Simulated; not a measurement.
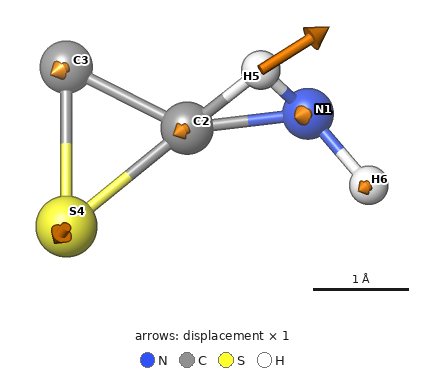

This is a relaxation of C$_{2}$H$_{2}$NS (charge +1). The starting structure is drawn; orange arrows show the displacements, at their true length. The two geometries are superimposed by the best rigid fit.

The picture is a ball-and-stick view, seen face on.



Theory: RKS PBE-D4/def2-SVP. Set-up: force threshold 0.03 eV/Å; at most 250 steps.

Question: Describe the change and its energy.

Answer: Over 9 geometry steps the energy falls by 683.9 kJ/mol. The largest force component goes from 21 to 0.023 eV/Å. H5 moves most after the best rigid fit: 0.89 Å. Largest moves by element: H 0.89 Å, S 0.31 Å, N 0.24 Å, C 0.24 Å. Near-neighbour distances that change, for instance: C2–H5 1.060 → 2.015 Å, N1–H5 0.784 → 1.033 Å, C3–S4 1.744 → 1.786 Å, C2–S4 1.660 → 1.692 Å. Bonds break: C2–H5 (1.06 → 2.01 Å). Bond angles that change, for instance: C2–N1–H5 55.7° → 119.4°, H5–N1–H6 136.1° → 117.8°. The run took 12 s on 2 threads of Arm Neoverse V1, on a shared host.
